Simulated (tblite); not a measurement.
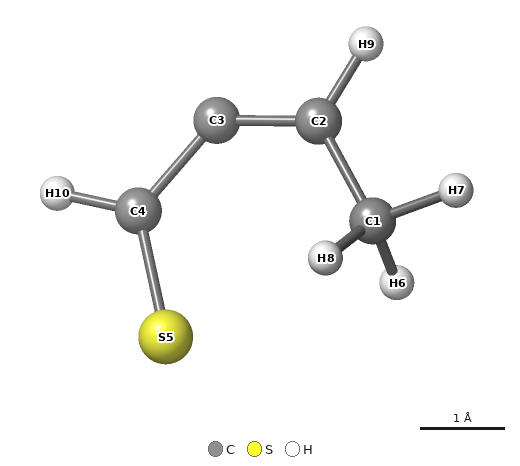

C₄H₅S (multiplicity 2), before the relaxation. Style: ball-and-stick. Shown at a tilt.

Computed with tblite, GFN2-xTB geometry optimisation, gas phase.

```xyz
10

C    -1.1849   -0.3592   -0.0856
C    -0.4236    0.9125   -0.1958
C     0.8799    1.0072   -0.0589
C     1.8139   -0.0551    0.1877
S     1.3782   -1.6281    0.3853
H    -1.2523   -0.6962    0.9792
H    -2.2586   -0.0974   -0.3562
H    -0.8396   -1.1456   -0.7686
H    -0.9704    1.8354   -0.3809
H     2.8663    0.2312    0.2713
```

Predict the outcome.

S5 moves most after the best rigid fit: 1.91 Å. By element the largest moves are S 1.91 Å, H 1.14 Å, C 0.73 Å. Some distances before and after: C3–C4 1.436 → 1.314 Å, C4–S5 1.644 → 1.722 Å, C1–H7 1.138 → 1.089 Å, C1–H6 1.119 → 1.089 Å. Among the angles between lasting bonds that change: C2–C3–C4 127.6° → 177.0°, C3–C4–H10 116.4° → 121.7°, S5–C4–H10 119.7° → 115.4°. Among other motions, groups turn about C1–C2 by about 50°. Over 85 geometry steps the energy falls by 1.349 eV.

Final geometry:

```xyz
10

C    -1.5817   -0.2543   -0.3033
C    -0.4481    0.6145    0.1538
C     0.8027    0.2931    0.0939
C     2.0638   -0.0761    0.0859
S     2.8110   -0.8866    1.4085
H    -2.2621   -0.4329    0.5281
H    -2.1378    0.2480   -1.0939
H    -1.2150   -1.2076   -0.6735
H    -0.7317    1.5875    0.5403
H     2.7079    0.1191   -0.7622
```

After the run, drawn alike:

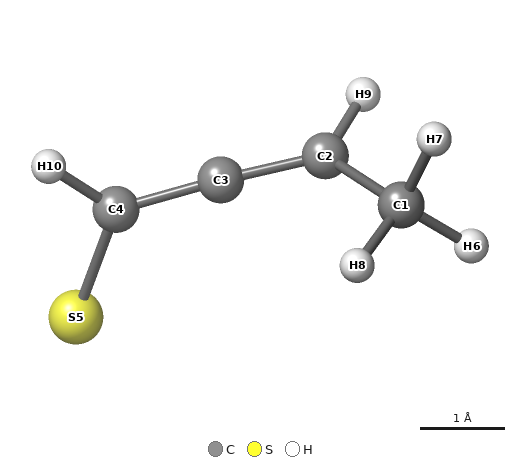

The GFN2-xTB geometry optimisation behind this (10 atoms in its input) needed 0.37 s of wall time on one thread of Arm Neoverse V1, with a peak memory of 0.18 GiB. The host was shared with other jobs, which can slow a run.
